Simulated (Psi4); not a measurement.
# BH3F− (SMILES [H][B-]([H])([H])F), step by step

We compute a geometry optimisation (BP86/cc-pVTZ), then vibrational wavenumbers, then a single-point energy (MP2-F12/cc-pVDZ-F12) of BH3F−. 

The calculation is run with Psi4 1.11.

### 1 The system as given

BH3F− has 5 atoms, charge -1, and is taken as a singlet. As SMILES, `[H][B-]([H])([H])F`. Geometry: relaxed at GFN2-xTB. The run starts from this shape.

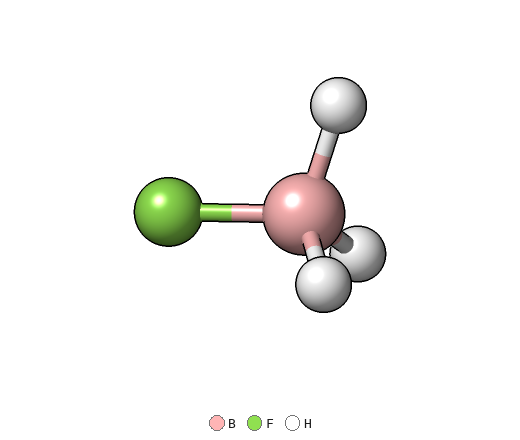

The structure, seen from a chosen angle (boron pink, fluorine green, hydrogen white).

### 2 A geometry optimisation at BP86/cc-pVTZ (density fitting) (run 1)

bfh3.in reads:

```
memory 1600 MB

molecule molecule1 {
  -1 1
  B     -0.000350     0.000360    -0.057130
  F      0.012500    -0.020940     1.389230
  H      1.160070     0.011720    -0.454270
  H     -0.590550     1.012650    -0.424140
  H     -0.581670    -1.003790    -0.453700
}

set globals {
  basis cc-pVTZ
  reference rks
  geom_maxiter 60
}

result, w = opt("bp86", return_wfn=True)
print_variables()
```

Command:

```bash
psi4 -i bfh3.in -o bfh3.out -n 1
```

bfh3.out:

```text
Psi4 1.11 release

gradient() will perform analytic gradient computation.

   => Loading Basis Set <=

    Name: CC-PVTZ
    Role: ORBITAL
    Keyword: BASIS

         ---------------------------------------------------------
                                   SCF
                              RKS Reference
                        1 Threads,   1525 MiB Core
         ---------------------------------------------------------

  ==> Geometry <==

    Molecular point group: c1
    Full point group: C1

    Geometry (in Angstrom), charge = -1, multiplicity = 1:

       Center              X                  Y                   Z               Mass
    ------------   -----------------  -----------------  -----------------  -----------------
         B           -0.007052203320     0.011656058217    -0.796481531820    11.009305360000
         F            0.005797796680    -0.009643941783     0.649878468180    18.998403162730
         H            1.153367796680     0.023016058217    -1.193621531820     1.007825032230
         H           -0.597252203320     1.023946058217    -1.163491531820     1.007825032230
         H           -0.588372203320    -0.992493941783    -1.193051531820     1.007825032230

  Running in c1 symmetry.

  Rotational constants: A =      4.11335  B =      0.79158  C =      0.79152 [cm^-1]
  Rotational constants: A = 123315.25312  B =  23730.96771  C =  23729.22538 [MHz]
  Nuclear repulsion =   30.296986634617177

  Charge       = -1
  Multiplicity = 1
  Electrons    = 18
  Nalpha       = 9
  Nbeta        = 9

  ==> Algorithm <==

  SCF Algorithm Type is DF.
  DIIS enabled.
  MOM disabled.
  Fractional occupation disabled.
  Guess Type is SAD.
  Energy threshold   = 1.00e-08
  Density threshold  = 1.00e-08
  Integral threshold = 1.00e-12

  ==> Primary Basis <==

  Basis Set: CC-PVTZ
    Blend: CC-PVTZ
    Number of shells: 38
    Number of basis functions: 102
    Number of Cartesian functions: 115
    Spherical Harmonics?: true
    Max angular momentum: 3

  ==> DFT Potential <==

   => LibXC <=

    Version 7.1.2

   => Composite Functional: BP86 <=

    BP86 GGA Exchange-Correlation Functional

    Deriv               =              1
    GGA                 =           TRUE
    Meta                =          FALSE

    Exchange Hybrid     =          FALSE
    MP2 Hybrid          =          FALSE

   => Exchange Functionals <=

    1.0000     XC_GGA_X_B88

   => Correlation Functionals <=

    1.0000     XC_GGA_C_P86

   => LibXC Density Thresholds  <==

    XC_GGA_C_P86:  1.00E-15
    XC_GGA_X_B88:  1.00E-15

   => Molecular Quadrature <=

    Radial Scheme          =       TREUTLER
    Pruning Scheme         =           NONE
    Nuclear Scheme         =       TREUTLER

    Blocking Scheme        =         OCTREE
    BS radius alpha        =              1
    Pruning alpha          =              1
    Radial Points          =             75
    Spherical Points       =            302
    Total Points           =         109700
    Total Blocks           =            888
    Max Points             =            255
    Max Functions          =            102
    Weights Tolerance      =       1.00E-15

   => Loading Basis Set <=

    Name: (CC-PVTZ AUX)
    Role: JKFIT
    Keyword: DF_BASIS_SCF

  ==> Integral Setup <==

  DFHelper Memory: AOs need 0.022 GiB; user supplied 0.825 GiB.
  SCF_SUBTYPE=INCORE selected. In-core MEM_DF algorithm will be used.
  Using in-core AOs.

  ==> MemDFJK: Density-Fitted J/K Matrices <==

    J tasked:                   Yes
    K tasked:                    No
    wK tasked:                   No
    Memory [MiB]:               845
    Algorithm:                 Core
    Schwarz Cutoff:           1E-12
    Mask sparsity (%):       0.0000
    Fitting Condition:        1E-10

   => Auxiliary Basis Set <=

  Basis Set: (CC-PVTZ AUX)
    Blend: CC-PVTZ-JKFIT
    Number of shells: 80
    Number of basis functions: 248
    Number of Cartesian functions: 297
    Spherical Harmonics?: true
    Max angular momentum: 4

  Cached 100.0% of DFT collocation blocks in 0.292 [GiB].

  Minimum eigenvalue in the overlap matrix is 2.0433835925E-03.
  Reciprocal condition number of the overlap matrix is 3.5180902866E-04.
    Using symmetric orthogonalization.

  ==> Pre-Iterations <==

  SCF Guess: Superposition of Atomic Densities via on-the-fly atomic UHF (no occupation information).

   -------------------------
    Irrep   Nso     Nmo
   -------------------------
     A        102     102
   -------------------------
    Total     102     102
   -------------------------

  ==> Iterations <==

                           Total Energy        Delta E     RMS |[F,P]|

   @DF-RKS iter SAD:  -126.00984489996651   -1.26010e+02   0.00000e+00
   @DF-RKS iter   1:  -126.32617208061754   -3.16327e-01   6.68579e-03 ADIIS/DIIS
   @DF-RKS iter   2:  -126.14440263328586    1.81769e-01   9.30243e-03 ADIIS/DIIS
   @DF-RKS iter   3:  -126.58617688495575   -4.41774e-01   1.92123e-03 ADIIS/DIIS
   @DF-RKS iter   4:  -126.59774276342152   -1.15659e-02   5.72586e-04 ADIIS/DIIS
   @DF-RKS iter   5:  -126.59917704318543   -1.43428e-03   6.26577e-05 DIIS
   @DF-RKS iter   6:  -126.59919167877223   -1.46356e-05   1.06826e-05 DIIS
   @DF-RKS iter   7:  -126.59919234850527   -6.69733e-07   9.14837e-07 DIIS
   @DF-RKS iter   8:  -126.59919235303963   -4.53436e-09   1.29866e-07 DIIS
   @DF-RKS iter   9:  -126.59919235311934   -7.97087e-11   2.69639e-08 DIIS
   @DF-RKS iter  10:  -126.59919235312334   -4.00746e-12   2.02815e-09 DIIS
  Energy and wave function converged.

  ==> Post-Iterations <==

[... 30 lines left out ...]
    Nuclear Repulsion Energy =             30.2969866346171770
[... 3 lines left out ...]
    Empirical Dispersion Energy =           0.0000000000000000
[... 17 lines left out ...]
 Dipole Y            :         -0.0666258            0.0490440           -0.0175817
[... 124 lines left out ...]
	Measures of convergence in internal coordinates in au.
[... 144 lines left out ...]
                           Total Energy        Delta E     RMS |[F,P]|
[... 4 lines left out ...]
   @DF-RKS iter   3:  -126.60056806991398   -4.87064e-06   2.68519e-05 DIIS
[... 3 lines left out ...]
   @DF-RKS iter   7:  -126.60057015484070   -2.09184e-11   1.13788e-08 DIIS
[... 14 lines left out ...]
  @DF-RKS Final Energy:  -126.60057015484171
[... 6 lines left out ...]
    DFT Exchange-Correlation Energy =     -15.8483653679940879
[... 17 lines left out ...]
 Dipole X            :          0.0394381           -0.0296192            0.0098189
[... 92 lines left out ...]
	                                 ==> Convergence Check <==
[... 78 lines left out ...]
    Weights Tolerance      =       1.00E-15
[... 40 lines left out ...]
   @DF-RKS iter   2:  -126.60068245391538    9.57029e-06   6.60850e-05 DIIS
[... 3 lines left out ...]
   @DF-RKS iter   6:  -126.60069557435941   -2.55369e-11   1.16753e-08 DIIS
[... 14 lines left out ...]
  @DF-RKS Final Energy:  -126.60069557436020
[... 6 lines left out ...]
    DFT Exchange-Correlation Energy =     -15.8437270798840473
[... 17 lines left out ...]
 Dipole X            :          0.0396571           -0.0298753            0.0097818
[... 92 lines left out ...]
	                                 ==> Convergence Check <==
[... 78 lines left out ...]
    Weights Tolerance      =       1.00E-15
[... 34 lines left out ...]
   @DF-RKS iter   2:  -126.60070712155763    1.54226e-05   8.32065e-05 DIIS
[... 3 lines left out ...]
   @DF-RKS iter   6:  -126.60072865084359   -2.21519e-10   1.18827e-08 DIIS
[... 14 lines left out ...]
  @DF-RKS Final Energy:  -126.60072865084447
[... 6 lines left out ...]
    DFT Exchange-Correlation Energy =     -15.8442187758130384
[... 17 lines left out ...]
 Dipole X            :          0.0397757           -0.0299612            0.0098145
[... 92 lines left out ...]
	                                 ==> Convergence Check <==
[... 78 lines left out ...]
    Weights Tolerance      =       1.00E-15
[... 23 lines left out ...]
   @DF-RKS iter   2:  -126.60072103594385    1.06454e-05   6.92805e-05 DIIS
[... 3 lines left out ...]
   @DF-RKS iter   6:  -126.60073621877562   -2.17426e-10   8.44137e-09 DIIS
[... 17 lines left out ...]
    Nuclear Repulsion Energy =             29.7761249152963750
[... 3 lines left out ...]
    Empirical Dispersion Energy =           0.0000000000000000
[... 17 lines left out ...]
 Dipole Y            :         -0.0663903            0.0499593           -0.0164310
[... 93 lines left out ...]
	Measures of convergence in internal coordinates in au.
[... 96 lines left out ...]
                           Total Energy        Delta E     RMS |[F,P]|
[... 4 lines left out ...]
   @DF-RKS iter   3:  -126.60073660083468   -5.40117e-07   1.04125e-06 DIIS
[... 3 lines left out ...]
  Energy and wave function converged.
[... 34 lines left out ...]
    One-Electron Energy =                -238.2087191676037889
[... 3 lines left out ...]
    VV10 Nonlocal Energy =                  0.0000000000000000
[... 17 lines left out ...]
 Dipole Z            :          4.4531199           -3.3487620            1.1043579
[... 10 lines left out ...]
  ==> Geometry <==

    Molecular point group: c1
    Full point group: C1

    Geometry (in Angstrom), charge = -1, multiplicity = 1:

       Center              X                  Y                   Z               Mass
    ------------   -----------------  -----------------  -----------------  -----------------
         B           -0.007166133893     0.011953505226    -0.800988346282    11.009305360000
         F            0.005919144727    -0.009872395915     0.661564722623    18.998403162730
         H            1.162800340622     0.023627027123    -1.250839550099     1.007825032230
         H           -0.602336896398     1.032498747306    -1.219991782416     1.007825032230
         H           -0.593763015629    -1.000600294465    -1.250397952997     1.007825032230

  Nuclear repulsion =   29.784103369828681

   => Molecular Quadrature <=

    Radial Scheme          =       TREUTLER
    Pruning Scheme         =           NONE
    Nuclear Scheme         =       TREUTLER

    Blocking Scheme        =         OCTREE
    BS radius alpha        =              1
    Pruning alpha          =              1
    Radial Points          =             75
    Spherical Points       =            302
    Total Points           =         109794
    Total Blocks           =            896
    Max Points             =            255
    Max Functions          =            102
    Weights Tolerance      =       1.00E-15

  -Total Gradient:
     Atom            X                  Y                   Z
    ------   -----------------  -----------------  -----------------
       1       -0.000000399240     0.000003487169    -0.000124283559
       2        0.000000247405    -0.000001236863     0.000101790569
       3       -0.000048410404     0.000000589382    -0.000004069607
       4        0.000023456509    -0.000043758152    -0.000005322654
       5        0.000024676779     0.000039087900    -0.000001622202

	total time  =          1 seconds =       0.02 minutes

    			-----------------------------------------

    			 OPTKING 3.0: for geometry optimizations

    			        with contributions from

    			-----------------------------------------

	                            ===> Fragment 1 <==

	 Z (Atomic Numbers)          Masses                          Geom
	       5.000000            11.009305         -0.01354203  0.02258885 -1.51364860
	       9.000000            18.998403          0.01118556 -0.01865612  1.25017614
	       1.000000             1.007825          2.19737418  0.04464861 -2.36374418
	       1.000000             1.007825         -1.13825177  1.95113986 -2.30545034
	       1.000000             1.007825         -1.12204948 -1.89086052 -2.36290968

	 - Coordinate -           - BOHR/RAD -       - ANG/DEG -
	 R(1,2)           =         2.764243           1.462774
	 R(1,3)           =         2.368818           1.253525
	 R(1,4)           =         2.368804           1.253517
[... 18 lines of this table left out ...]
	 O(5,1,3,4)       =        -1.000900         -57.347345

	        --- Internal Coordinate Step in ANG or DEG, aJ/ANG or AJ/DEG ---
	-------------------------------------------------------------------------------
	           Coordinate      Previous         Force          Change          New
	           ----------      --------        ------          ------        ------
	               R(1,2)       1.46277       -0.00089       -0.00029       1.46249
	               R(1,3)       1.25352        0.00038        0.00016       1.25368
	               R(1,4)       1.25352        0.00039        0.00016       1.25368
[... 18 lines of this table left out ...]
	           O(5,1,3,4)     -57.34735        0.00000        0.00525     -57.34209
	-------------------------------------------------------------------------------

	                                 ==> Convergence Check <==

	Measures of convergence in internal coordinates in au.

	Criteria marked as inactive (o), active & met (*), and active & unmet ( ).

	----------------------------------------------------------------------------------------------
	   Step    Total Energy     Delta E     Max Force     RMS Force      Max Disp      RMS Disp
	----------------------------------------------------------------------------------------------
	  Convergence Criteria     1.00e-06 *    3.00e-04 *             o    1.20e-03 *             o
	----------------------------------------------------------------------------------------------
	     6    -126.60073661   -3.89e-07 *    1.08e-04 *    2.90e-05 o    5.45e-04 *    1.66e-04 o  ~
	----------------------------------------------------------------------------------------------

Next Geometry in Ang
	Fragment 1 (Ang)

	    B  -0.0071668638   0.0119509300  -0.8009250812
	    F   0.0059223264  -0.0098661086   0.6613395174
	    H   1.1629640634   0.0236218331  -1.2507817988
	    H  -0.6024245337   1.0326397642  -1.2199351885
	    H  -0.5938415529  -1.0007398294  -1.2503503582

    Final optimized geometry and variables:
    Molecular point group: c1
    Full point group: C1

    Geometry (in Angstrom), charge = -1, multiplicity = 1:

    B           -0.007166133893     0.011953505226    -0.800988346282
    F            0.005919144727    -0.009872395915     0.661564722623
    H            1.162800340622     0.023627027123    -1.250839550099
    H           -0.602336896398     1.032498747306    -1.219991782416
    H           -0.593763015629    -1.000600294465    -1.250397952997

  Variable Map:
  ----------------------------------------------------------------------------
  "CURRENT ENERGY"              =>    -126.600736607844
  "CURRENT REFERENCE ENERGY"    =>    -126.600736607844
  "DD SOLVATION ENERGY"         =>       0.000000000000
  "DFT FUNCTIONAL TOTAL ENERGY" =>    -126.600736607844
  "DFT TOTAL ENERGY"            =>    -126.600736607844
  "DFT VV10 ENERGY"             =>       0.000000000000
  "DFT XC ENERGY"               =>     -15.845041515379
  "GRID ELECTRONS ALPHA"        =>       8.999999210836
  "GRID ELECTRONS BETA"         =>       8.999999210836
  "GRID ELECTRONS TOTAL"        =>      17.999998421673
  "NUCLEAR REPULSION ENERGY"    =>      29.784103369829
  "ONE-ELECTRON ENERGY"         =>    -238.208719167604
  "OPTIMIZATION ITERATIONS"     =>       6.000000000000
  "PCM POLARIZATION ENERGY"     =>       0.000000000000
  "PE ENERGY"                   =>       0.000000000000
  "SCF ITERATION ENERGY"        =>    -126.600736607844
  "SCF ITERATIONS"              =>       6.000000000000
  "SCF TOTAL ENERGY"            =>    -126.600736607844
  "TWO-ELECTRON ENERGY"         =>      97.668920705309
  "XC GRID RADIAL POINTS"       =>      75.000000000000
  "XC GRID SPHERICAL POINTS"    =>     302.000000000000
  "XC GRID TOTAL POINTS"        =>  109794.000000000000

  Array Variable Map:
  ----------------------------------------------------------------------------
  "CURRENT DIPOLE"              =>       0.009882493858 ... 1.104357890526 1 by 3
  "CURRENT GRADIENT"            =>      -0.000000399240 ... -0.000001622202 5 by 3
  "DFT TOTAL GRADIENT"          =>      -0.000000399240 ... -0.000001622202 5 by 3
  "SCF DIPOLE"                  =>       0.009882493858 ... 1.104357890526 1 by 3
  "SCF TOTAL ENERGIES"          =>    -126.601108083682 ... -126.600736607844 1 by 7
  "SCF TOTAL GRADIENT"          =>      -0.000000399240 ... -0.000001622202 5 by 3

    Psi4 run time: 0:00:23.78

[set-up sections that repeat, and orbital energies of the middle runs, are left out above]
```

The script printed:

```text
Optimizer: Optimization complete!
```

Wall time 25 s (1 thread of AMD EPYC 7B13 (Zen 3), shared host); peak memory 0.58 GiB.

Steps, from the record of the run:

```csv
step,energy from the first frame kept (eV),largest force (eV/Å)
0,0.0000,0.7421
1,-0.0375,0.3112
2,-0.0409,0.1999
3,-0.0418,0.1018
4,-0.0420,0.0220
5,-0.0420,0.0064
```

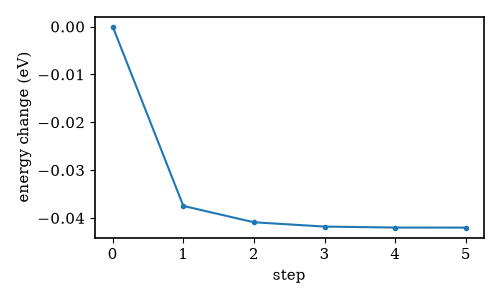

Energy along the run.

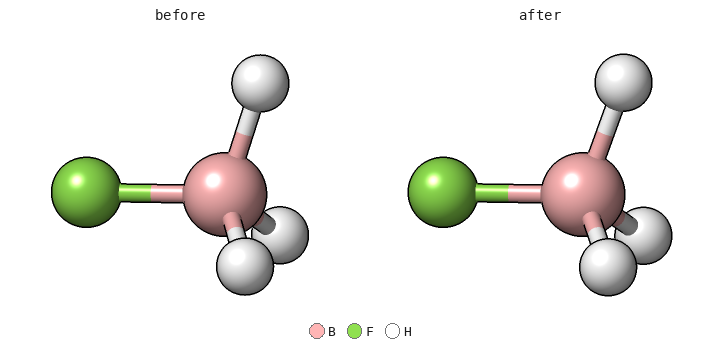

Before and after, at one scale.

After the run. Bond lengths: B1–F2 1.463 Å, B1–H3 1.254 Å, B1–H4 1.254 Å, B1–H5 1.254 Å. Angles: F2–B1–H3 110.5°, F2–B1–H4 110.5°, F2–B1–H5 110.5°, H3–B1–H4 108.4°, H3–B1–H5 108.4°, H4–B1–H5 108.4°.

### 3 Vibrational wavenumbers at BP86/cc-pVTZ (density fitting) (run 2)

run.py reads:

```python
import psi4

psi4.set_memory(1600000000)
psi4.set_num_threads(1)
psi4.core.set_output_file('run.log', False)

geom = psi4.geometry("""
-1 1
B
F 1 1.462774
H 1 1.253525 2 110.52429
H 1 1.253518 3 108.39783 2 121.26886
H 1 1.253526 4 108.39781 3 -117.46306
units angstrom
""")

psi4.set_options({
    't': 600.0,
    'rotational_symmetry_number': 3,
})

E = psi4.frequencies('bp86/cc-pVTZ')
print(f'total energy {E:.8f} hartree = {E * 27.211386:.5f} eV')
```

Command:

```bash
python run.py
```

run.log, shortened:

```text
[...]
  Running in c1 symmetry.
[...]
  Nuclear repulsion =   29.784109054410177
[...]
  Multiplicity = 1
[...]
  Nalpha       = 9
  Nbeta        = 9
[...]
    Number of basis functions: 102
[...]
   @DF-RKS iter   1:  -126.33913136782007   -3.48306e-01   6.50460e-03 DIIS/ADIIS
[...]
   @DF-RKS iter  10:  -126.60073608349903   -5.44276e-12   2.07175e-09 DIIS
[...]
  @DF-RKS Final Energy:  -126.60073608349903
   => Energetics <=
    Nuclear Repulsion Energy =             29.7841072432351801
    One-Electron Energy =                -238.2087264792019994
    Two-Electron Energy =                  97.6689243421233186
    DFT Exchange-Correlation Energy =     -15.8450411896555377
    Empirical Dispersion Energy =           0.0000000000000000
    VV10 Nonlocal Energy =                  0.0000000000000000
    Total Energy =                       -126.6007360834990294
[...]
  -Total Gradient:
     Atom            X                  Y                   Z
    ------   -----------------  -----------------  -----------------
       1       -0.000149825880     0.000000371472    -0.000123907812
       2       -0.000140451288    -0.000000827648     0.000101376067
       3        0.000018666361    -0.000047563934    -0.000003105765
       4        0.000178814910     0.000092714372     0.000158318442
       5        0.000094837778    -0.000043645387    -0.000165969010
[...]
  ==> Harmonic Vibrational Analysis <==
[...]
  Freq [cm^-1]                 851.4429            942.5312            942.7344
[...]
  IR activ [km/mol]            64.4242             32.1016             32.1071
[...]
  Freq [cm^-1]                1115.9456           1116.3629           1187.1542
[...]
  IR activ [km/mol]            44.0600             44.1095             166.4005
[...]
  Freq [cm^-1]                2130.9797           2131.0035           2181.6682
[...]
  IR activ [km/mol]            655.6742            655.7061            165.2141
[...]
  Total E_0, Enthalpy at 0 [K]                                                         -126.57203210 [Eh]
[...]
  Total H, Enthalpy at  600.00 [K]                                                     -126.56159661 [Eh]
[...]
  Total G, Gibbs energy at  600.00 [K]                                                 -126.62190769 [Eh]
[...]
```

Standard output:

```text
total energy -126.60073661 hartree = -3444.98151 eV
```

It took 1.9 min on 1 thread of AMD EPYC 7B13 (Zen 3), shared host; peak memory 0.56 GiB.

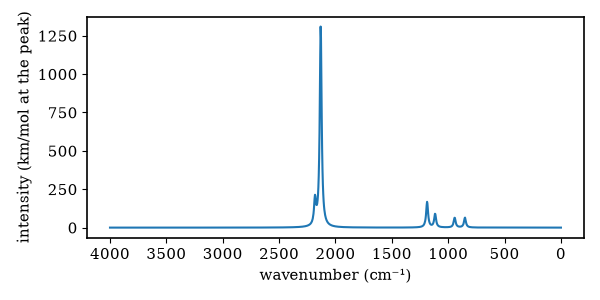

Harmonic infrared spectrum, unscaled, lines broadened by 10 cm⁻¹.

(Part 1 of 2 ends here.)
